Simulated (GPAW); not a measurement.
# ScI3 monolayer: work function by functional and basis

Wanted: work functions and dipole of ScI3 monolayer, with the cost of each level. Where a layer proves gapped, the work function hangs on where the smearing puts the Fermi level, and the band edges take its place.

Calculated with GPAW 26.7.0; GPAW, PAW setups; layer in a repeated cell with vacuum, relaxation of atoms and in-plane cell, in the first sound run; inputs show where later runs differ.

**1. The structure**

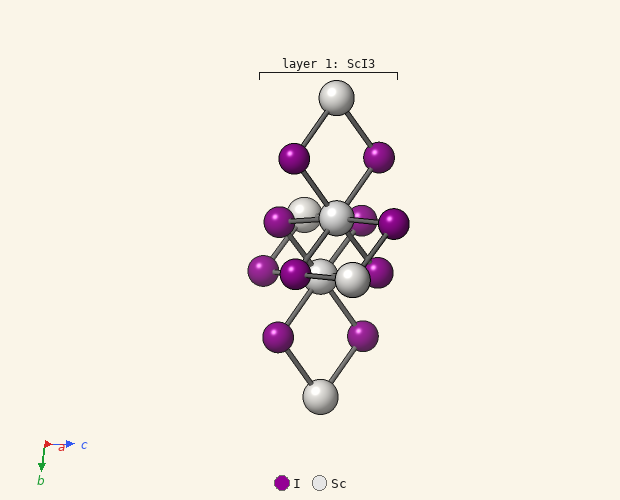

The cell as given, from the side, with the c axis across the page (iodine purple, scandium white). Some periodic images of atoms are drawn too.

The cell holds 8 atoms: 6 I and 2 Sc. Its edges and angles: a = 7.628 Å, b = 7.628 Å, c = 19.478 Å, α = 90.0°, β = 90.0°, γ = 120.0°. Vacuum lies along c.

**2. Relaxing the atoms**

The atoms are relaxed first, since the surface dipole, and with it the work function, follows the positions of the outer layers.

run.py

```python
import json
import numpy as np
from ase import Atoms
from ase.filters import FrechetCellFilter
from ase.optimize import BFGS
from gpaw import GPAW, PW

slab = Atoms(
    ['I', 'I', 'I', 'Sc', 'Sc', 'I', 'I', 'I'],
    positions=[
        [4.88160, 0.00000, 8.00000],
        [-2.44080, 4.22759, 8.00000],
        [1.37295, 2.37802, 8.00000],
        [-0.00000, 4.40374, 9.73907],
        [3.81375, 2.20187, 9.73907],
        [2.74590, 0.00000, 11.47814],
        [-1.37295, 2.37802, 11.47814],
        [2.44080, 4.22759, 11.47814]],
    cell=[[7.6275, 0.0, 0.0], [-3.81375, 6.60561, 0.0], [0.0, 0.0, 19.4781]],
    pbc=[True, True, True])

slab.calc = GPAW(mode=PW(600), xc='PBE', kpts={'size': (6, 6, 1), 'gamma': True},
                 occupations={'name': 'fermi-dirac', 'width': 0.05}, nbands='160%',
                 convergence={'density': 1e-05}, maxiter=200,
                 symmetry={'tolerance': 1e-3}, txt='slab.txt')
result = {}
# The in-plane cell is free; stress needs a cell that repeats along all three vectors
path = []
opt = BFGS(FrechetCellFilter(slab, mask=[1, 1, 0, 0, 0, 1]), maxstep=0.2)
opt.attach(lambda: path.append((slab.get_potential_energy(), slab.positions.tolist(), slab.get_forces().tolist())))
result['relaxed'] = bool(opt.run(fmax=0.02, steps=45))
result['path'] = path
result['cell'] = slab.cell.tolist()
print('in-plane lattice', slab.cell.cellpar().round(4)[[0, 1, 5]])
energy = slab.get_potential_energy()
fermi = slab.calc.get_fermi_level()
v = slab.calc.get_electrostatic_potential().mean((0, 1)) - fermi
n = slab.calc.get_pseudo_density().mean((0, 1))
L = slab.cell[2, 2]
z = np.arange(len(v)) * L / len(v)
low, high = slab.positions[:, 2].min(), slab.positions[:, 2].max()
below, above = np.interp([low - 5.8, high + 5.8], z, v)
slopes = [np.interp(x, z, np.gradient(v, z)) for x in (low - 5.8, high + 5.8)]
eps = np.array([[slab.calc.get_eigenvalues(k, s) for k in range(len(slab.calc.get_ibz_k_points()))]
                for s in range(slab.calc.get_number_of_spins())]) - fermi
top, bottom = eps[eps < 0].max(), eps[eps > 0].min()
dipole = slab.get_dipole_moment()[2]
print(f'energy {energy:.4f} eV, Fermi level {fermi:.4f} eV, dipole {dipole:.5f} e A')
print(f'potential 5.8 A off the faces, from the Fermi level: lower {below:.4f} eV, upper {above:.4f} eV')
print(f'slope of the potential there: lower {slopes[0]:.5f}, upper {slopes[1]:.5f} eV/A')
print(f'nearest levels on the mesh: {top:.4f} and {bottom:.4f} eV')
print('magnetic moment', round(slab.get_magnetic_moment(), 3))
result.update(energy=energy, fermi=fermi, dipole=dipole, below=below, above=above, slopes=slopes, edges=[top, bottom],
              z=z.tolist(), v=v.tolist(), n=n.tolist(), positions=slab.positions.tolist(),
              forces=slab.get_forces(apply_constraint=False).tolist(), moments=slab.get_magnetic_moments().tolist())
json.dump(result, open('result.json', 'w'))
```

Launch:

```
> OMP_NUM_THREADS=1 OPENBLAS_NUM_THREADS=1 python run.py
```

What it wrote:

```text
Step          Energy          fmax
BFGS:    0      -28.226013        0.695014
BFGS:    1      -28.265834        0.653762
BFGS:    2      -28.476527        0.165630
BFGS:    3      -28.483397        0.148733
BFGS:    4      -28.484276        0.139855
BFGS:    5      -28.495962        0.101370
BFGS:    6      -28.503374        0.092517
BFGS:    7      -28.507899        0.052301
BFGS:    8      -28.508644        0.041053
BFGS:    9      -28.508883        0.040025
BFGS:   10      -28.509302        0.040535
BFGS:   11      -28.510258        0.043733
BFGS:   12      -28.511942        0.052601
BFGS:   13      -28.513761        0.046762
BFGS:   14      -28.514787        0.020410
BFGS:   15      -28.514976        0.002577
in-plane lattice [  7.3486   7.3486 120.    ]
energy -28.5150 eV, Fermi level -2.3927 eV, dipole 0.00190 e A
potential 5.8 A off the faces, from the Fermi level: lower 5.2890 eV, upper 5.2878 eV
slope of the potential there: lower 0.00024, upper 0.00032 eV/A
nearest levels on the mesh: -1.0493 and 1.2076 eV
magnetic moment 0.0
```

It took 67 min on 1 thread of Arm Neoverse V1, shared host; peak memory 1.2 GiB.

This step gave:

* dipole along the normal: 0.001903 e·Å
* levels nearest the Fermi level on the mesh: -1.049, 1.208 eV from the Fermi level

The electrostatic potential energy of an electron (without an applied field's), less the Fermi level, planar mean by z:

```csv
z (Å),"electrostatic potential energy of an electron (without an applied field's), less the Fermi level, planar mean (eV)"
0,5.29
1,5.29
2,5.29
3,5.29
4,5.29
5,5.28
6,5.18
7,3.08
8,-13.2
9,-1.05
10,-2.85
11,-7.32
12,-2.84
13,4.82
14,5.26
15,5.29
16,5.29
17,5.29
18,5.29
19,5.29
```

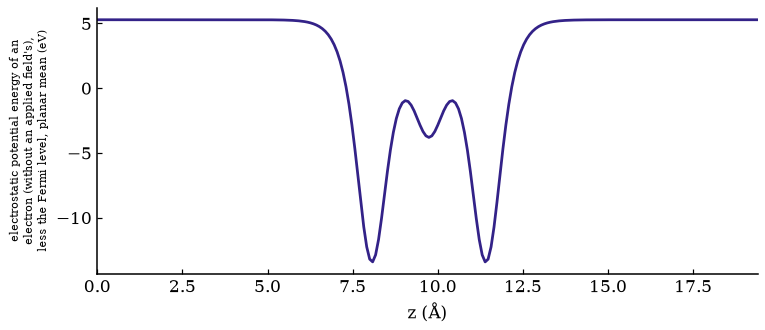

Electrostatic potential energy of an electron (without an applied field's), less the Fermi level, planar mean, plotted against z.

The pseudo valence density, planar mean oscillates, so the rows of the table below give means over windows of 1 Å about each position, cut where the curve ends. Its maxima inside the range that stand out by 2 % of the span (Å: e/Å³): 7.7: 0.242, 8.5: 0.272, 9.7: 0.505, 11.0: 0.272, 11.8: 0.242. Its minima: 8.0: 0.126, 9.0: 0.208, 10.4: 0.208, 11.5: 0.126.

Pseudo valence density, planar mean against z; means over each step:

```csv
z (Å),"pseudo valence density, planar mean (e/Å³)"
4,2.0e-5
5,4.1e-4
6,0.00826
7,0.113
8,0.194
9,0.261
10,0.358
11,0.215
12,0.185
13,0.0323
14,0.00173
15,8.6e-5
16,4.2e-6
```

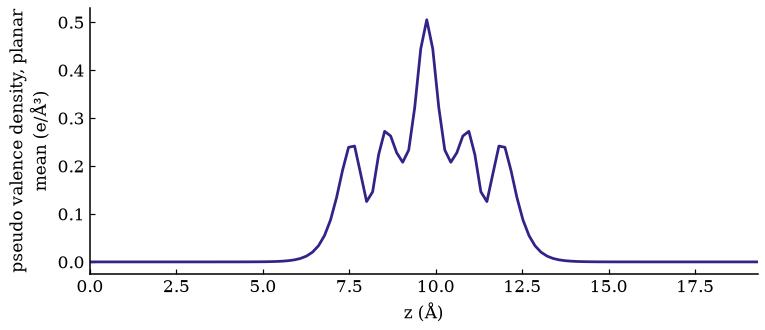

Pseudo valence density, planar mean, plotted against z.

The relaxation lowered the energy of the cell by 0.289 eV (energies extrapolated to zero smearing; the optimiser's log prints free energies). The largest force left on a free atom is 0.0025 eV/Å.

**3. Plane waves, PBE**

With the geometry fixed, the planar mean of the potential gives the vacuum level on each side.

This step: GPAW, PAW setups; slab in vacuum (GPAW 26.7.0).

The cell differs from the one that the last finished run ended in (c 19.478 → 19.363 Å).

run.py

```python
import json
import numpy as np
from ase import Atoms
from gpaw import GPAW, PW

slab = Atoms(
    ['I', 'I', 'I', 'Sc', 'Sc', 'I', 'I', 'I'],
    positions=[
        [4.71916, -0.00000, 8.00000],
        [-2.35958, 4.08691, 8.00000],
        [1.31474, 2.27719, 8.00000],
        [-0.00000, 4.24274, 9.68137],
        [3.67432, 2.12137, 9.68137],
        [2.62948, 0.00000, 11.36274],
        [-1.31474, 2.27719, 11.36274],
        [2.35958, 4.08691, 11.36274]],
    cell=[[7.34864, -0.0, 0.0], [-3.67432, 6.36411, 0.0], [0.0, 0.0, 19.3627]],
    pbc=[True, True, False])

slab.calc = GPAW(mode=PW(400), xc='PBE', kpts={'size': (6, 6, 1), 'gamma': True},
                 occupations={'name': 'fermi-dirac', 'width': 0.05}, nbands='160%',
                 convergence={'density': 1e-05}, maxiter=200,
                 poissonsolver={'dipolelayer': 'xy'},
                 symmetry={'tolerance': 1e-3}, txt='slab.txt')
result = {}
energy = slab.get_potential_energy()
fermi = slab.calc.get_fermi_level()
v = slab.calc.get_electrostatic_potential().mean((0, 1)) - fermi
n = slab.calc.get_pseudo_density().mean((0, 1))
L = slab.cell[2, 2]
z = np.arange(len(v)) * L / len(v)
low, high = slab.positions[:, 2].min(), slab.positions[:, 2].max()
below, above = np.interp([low - 5.8, high + 5.8], z, v)
slopes = [np.interp(x, z, np.gradient(v, z)) for x in (low - 5.8, high + 5.8)]
eps = np.array([[slab.calc.get_eigenvalues(k, s) for k in range(len(slab.calc.get_ibz_k_points()))]
                for s in range(slab.calc.get_number_of_spins())]) - fermi
top, bottom = eps[eps < 0].max(), eps[eps > 0].min()
dipole = slab.get_dipole_moment()[2]
print(f'energy {energy:.4f} eV, Fermi level {fermi:.4f} eV, dipole {dipole:.5f} e A')
print(f'potential 5.8 A off the faces, from the Fermi level: lower {below:.4f} eV, upper {above:.4f} eV')
print(f'slope of the potential there: lower {slopes[0]:.5f}, upper {slopes[1]:.5f} eV/A')
print(f'nearest levels on the mesh: {top:.4f} and {bottom:.4f} eV')
print('magnetic moment', round(slab.get_magnetic_moment(), 3))
result.update(energy=energy, fermi=fermi, dipole=dipole, below=below, above=above, slopes=slopes, edges=[top, bottom],
              z=z.tolist(), v=v.tolist(), n=n.tolist(), positions=slab.positions.tolist(),
              forces=slab.get_forces(apply_constraint=False).tolist(), moments=slab.get_magnetic_moments().tolist())
json.dump(result, open('result.json', 'w'))
```

What it wrote:

```text
energy -28.4979 eV, Fermi level -2.3384 eV, dipole 0.00190 e A
potential 5.8 A off the faces, from the Fermi level: lower 5.2541 eV, upper 5.2487 eV
slope of the potential there: lower -0.00004, upper 0.00004 eV/A
nearest levels on the mesh: -1.0861 and 1.1731 eV
magnetic moment 0.0
```

Run time: 2.6 min. Hardware: 1 thread; peak memory 0.44 GiB.

Numbers from this step:

| Item | Value |
| --- | --- |
| dipole along the normal | 0.001900 e·Å |
| levels nearest the Fermi level on the mesh | -1.086, 1.173 eV from the Fermi level |
| upper work function | 5.249 eV |
| lower work function | 5.254 eV |
| upper ionisation energy | 6.335 eV |

Table of electrostatic potential energy of an electron (without an applied field's), less the Fermi level, planar mean by z:

```csv
z (Å),"electrostatic potential energy of an electron (without an applied field's), less the Fermi level, planar mean (eV)"
0,5.25
1,5.25
2,5.25
3,5.25
4,5.25
5,5.25
6,5.12
7,2.66
8,-13.3
9,-1.03
10,-2.52
11,-8.56
12,-1.83
13,4.85
14,5.23
15,5.25
16,5.25
17,5.25
18,5.25
19,5.25
```

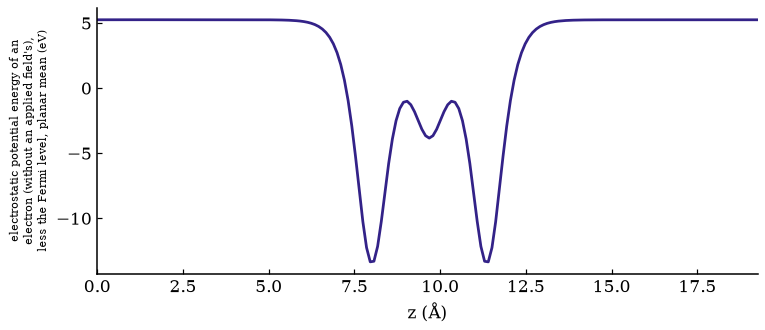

Electrostatic potential energy of an electron (without an applied field's), less the Fermi level, planar mean against z.

The pseudo valence density, planar mean oscillates, so the rows of the table below give means over windows of 1.08 Å about each position, cut where the curve ends. Its maxima inside the range that stand out by 2 % of the span (Å: e/Å³): 7.5: 0.248, 8.6: 0.268, 9.7: 0.505, 10.8: 0.268, 11.8: 0.248. Its minima: 8.0: 0.124, 9.0: 0.209, 10.3: 0.209, 11.4: 0.124.

The pseudo valence density, planar mean by z; means over each step:

```csv
z (Å),"pseudo valence density, planar mean (e/Å³)"
3.78,1.3e-5
4.86,3.4e-4
5.94,0.00868
7.02,0.129
8.10,0.202
9.18,0.310
10.26,0.295
11.34,0.200
12.42,0.115
13.50,0.00696
14.58,2.7e-4
15.66,1.1e-5
```

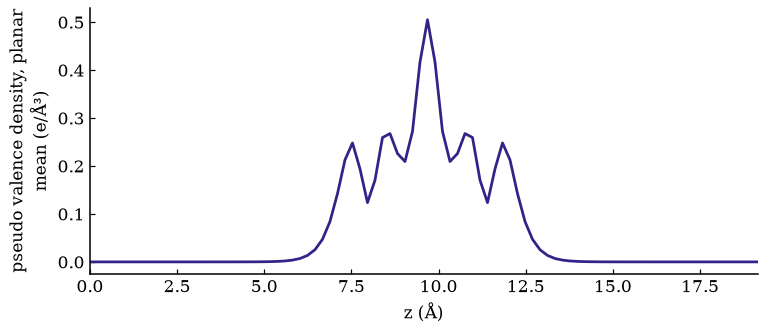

Pseudo valence density, planar mean, plotted against z.

The layer is gapped, so the Fermi level lies somewhere inside the gap, set by smearing and numerics, and these work functions are no property of the material; the band edges below the vacuum level are. The potential is flat to 3.7e-5 eV/Å where it is read, so the vacuum is wide enough.

**4. Self-consistent run: xc = "revPBE"**

The same geometry under revPBE, to see how far the functional moves the levels against the vacuum.

Edit run.py of step 3 so:

```diff
@@ -19,3 +19,3 @@
 
-slab.calc = GPAW(mode=PW(400), xc='PBE', kpts={'size': (6, 6, 1), 'gamma': True},
+slab.calc = GPAW(mode=PW(400), xc='revPBE', kpts={'size': (6, 6, 1), 'gamma': True},
                  occupations={'name': 'fermi-dirac', 'width': 0.05}, nbands='160%',
```

What it wrote:

```text
energy -26.7795 eV, Fermi level -2.2316 eV, dipole 0.00190 e A
potential 5.8 A off the faces, from the Fermi level: lower 5.1451 eV, upper 5.1397 eV
slope of the potential there: lower -0.00004, upper 0.00004 eV/A
nearest levels on the mesh: -1.1277 and 1.1750 eV
magnetic moment 0.0
```

Elapsed: 2.7 min, on 1 thread; peak memory 0.44 GiB.

This step gave:

* dipole along the normal: 0.001896 e·Å
* levels nearest the Fermi level on the mesh: -1.128, 1.175 eV from the Fermi level
* upper work function: 5.140 eV
* lower work function: 5.145 eV
* upper ionisation energy: 6.267 eV

The electrostatic potential energy of an electron (without an applied field's), less the Fermi level, planar mean by z:

```csv
z (Å),"electrostatic potential energy of an electron (without an applied field's), less the Fermi level, planar mean (eV)"
0,5.14
1,5.15
2,5.15
3,5.15
4,5.14
5,5.14
6,5.01
7,2.56
8,-13.4
9,-1.15
10,-2.64
11,-8.66
12,-1.92
13,4.75
14,5.12
15,5.14
16,5.14
17,5.14
18,5.14
19,5.14
```

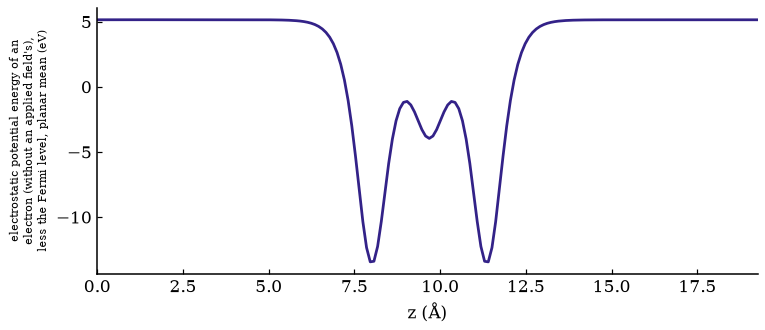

Electrostatic potential energy of an electron (without an applied field's), less the Fermi level, planar mean, plotted against z.

The pseudo valence density, planar mean oscillates, so the rows of the table below give means over windows of 1.08 Å about each position, cut where the curve ends. Its maxima inside the range that stand out by 2 % of the span (Å: e/Å³): 7.5: 0.248, 8.6: 0.268, 9.7: 0.505, 10.8: 0.268, 11.8: 0.248. Its minima: 8.0: 0.124, 9.0: 0.209, 10.3: 0.209, 11.4: 0.124.

Pseudo valence density, planar mean against z; means over each step:

```csv
z (Å),"pseudo valence density, planar mean (e/Å³)"
3.78,1.4e-5
4.86,3.4e-4
5.94,0.00860
7.02,0.130
8.10,0.202
9.18,0.309
10.26,0.295
11.34,0.200
12.42,0.115
13.50,0.00688
14.58,2.7e-4
15.66,1.1e-5
```

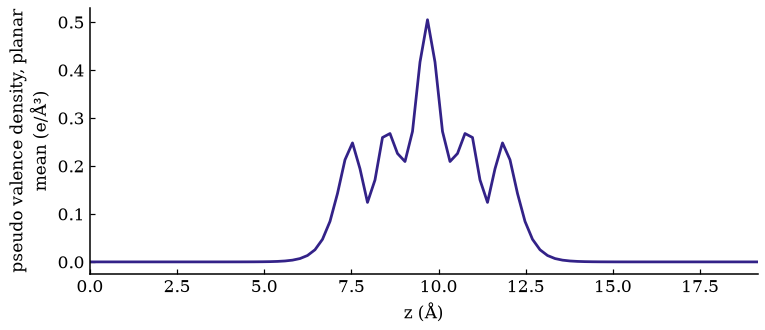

Pseudo valence density, planar mean against z.

Force by atom:

```csv
atom,x (eV/Å),y (eV/Å),z (eV/Å),size
I1,0.044,0.000,-0.124,0.131
I2,-0.022,0.038,-0.124,0.131
I3,-0.022,-0.038,-0.124,0.131
Sc4,0.000,0.000,0.000,0.000
Sc5,0.000,0.000,0.000,0.000
I6,-0.044,0.000,0.124,0.131
I7,0.022,-0.038,0.124,0.131
I8,0.022,0.038,0.124,0.131
```

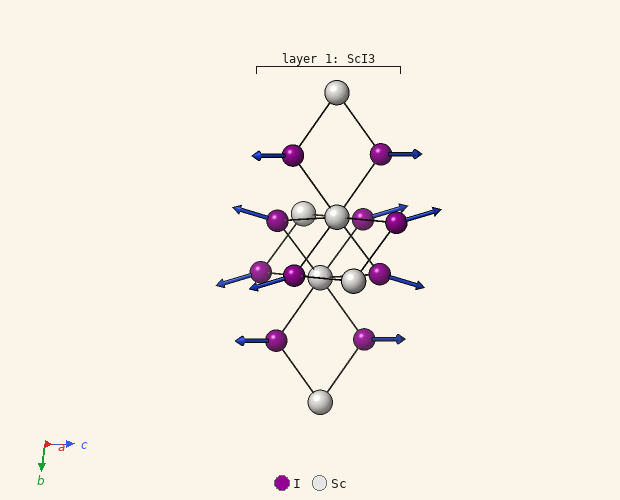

Force as arrows, the longest 0.131 eV/Å. Some periodic images of atoms are drawn too.

The highest filled level lies 1.13 eV under the Fermi level, so the ionisation energy from the upper face is 5.140 + 1.13 = 6.267 eV, against 6.335 eV in the base run.

**5. Self-consistent run: xc = "LDA"**

The same geometry under LDA, to see how far the functional moves the levels against the vacuum.

Edit run.py of step 4 so:

```diff
@@ -19,3 +19,3 @@
 
-slab.calc = GPAW(mode=PW(400), xc='revPBE', kpts={'size': (6, 6, 1), 'gamma': True},
+slab.calc = GPAW(mode=PW(400), xc='LDA', kpts={'size': (6, 6, 1), 'gamma': True},
                  occupations={'name': 'fermi-dirac', 'width': 0.05}, nbands='160%',
```

What it wrote:

```text
energy -31.9059 eV, Fermi level -2.6163 eV, dipole 0.00192 e A
potential 5.8 A off the faces, from the Fermi level: lower 5.5169 eV, upper 5.5115 eV
slope of the potential there: lower -0.00004, upper 0.00004 eV/A
nearest levels on the mesh: -1.0245 and 1.1284 eV
magnetic moment 0.0
```

Wall time 2.5 min (1 thread); peak memory 0.44 GiB.

Numbers from this step:

```
dipole along the normal                    : 0.001915 e·Å
levels nearest the Fermi level on the mesh : -1.025, 1.128 eV from the Fermi level
upper work function                        : 5.512 eV
lower work function                        : 5.517 eV
upper ionisation energy                    : 6.536 eV
```

The electrostatic potential energy of an electron (without an applied field's), less the Fermi level, planar mean by z:

```csv
z (Å),"electrostatic potential energy of an electron (without an applied field's), less the Fermi level, planar mean (eV)"
0,5.51
1,5.52
2,5.52
3,5.52
4,5.52
5,5.51
6,5.39
7,2.93
8,-13.0
9,-0.698
10,-2.18
11,-8.25
12,-1.54
13,5.12
14,5.49
15,5.51
16,5.51
17,5.51
18,5.51
19,5.51
```

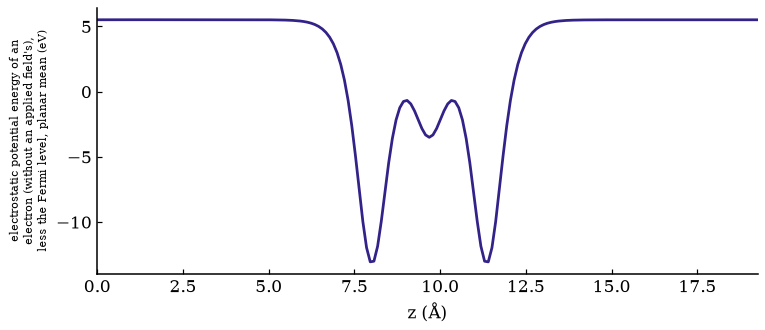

Electrostatic potential energy of an electron (without an applied field's), less the Fermi level, planar mean against z.

The highest filled level lies 1.02 eV under the Fermi level, so the ionisation energy from the upper face is 5.512 + 1.02 = 6.536 eV, against 6.335 eV in the base run.

**6. Self-consistent run: xc = "RPBE"**

The same geometry under RPBE, to see how far the functional moves the levels against the vacuum.

Edit run.py of step 5 so:

```diff
@@ -19,3 +19,3 @@
 
-slab.calc = GPAW(mode=PW(400), xc='LDA', kpts={'size': (6, 6, 1), 'gamma': True},
+slab.calc = GPAW(mode=PW(400), xc='RPBE', kpts={'size': (6, 6, 1), 'gamma': True},
                  occupations={'name': 'fermi-dirac', 'width': 0.05}, nbands='160%',
```

What it wrote:

```text
energy -26.6514 eV, Fermi level -2.2230 eV, dipole 0.00189 e A
potential 5.8 A off the faces, from the Fermi level: lower 5.1457 eV, upper 5.1404 eV
slope of the potential there: lower -0.00004, upper 0.00004 eV/A
nearest levels on the mesh: -1.1346 and 1.1798 eV
magnetic moment 0.0
```

The job ended after 2.7 min (1 thread; peak memory 0.44 GiB).

This step gave:

- dipole along the normal: 0.001895 e·Å
- levels nearest the Fermi level on the mesh: -1.135, 1.180 eV from the Fermi level
- upper work function: 5.140 eV
- lower work function: 5.146 eV
- upper ionisation energy: 6.275 eV

The highest filled level lies 1.13 eV under the Fermi level, so the ionisation energy from the upper face is 5.140 + 1.13 = 6.275 eV, against 6.335 eV in the base run.

(Part 1 of 2 ends here.)

[Logs are printed without paths, hosts, clocks, repeated set-up lines and the standing remarks that a program may print on its own settings, such as how far it seeks lower states.]

[Hosts, paths, dates, database ids (printed as entryN), source tags and the programs' standing remarks are cut or masked in the printed files.]
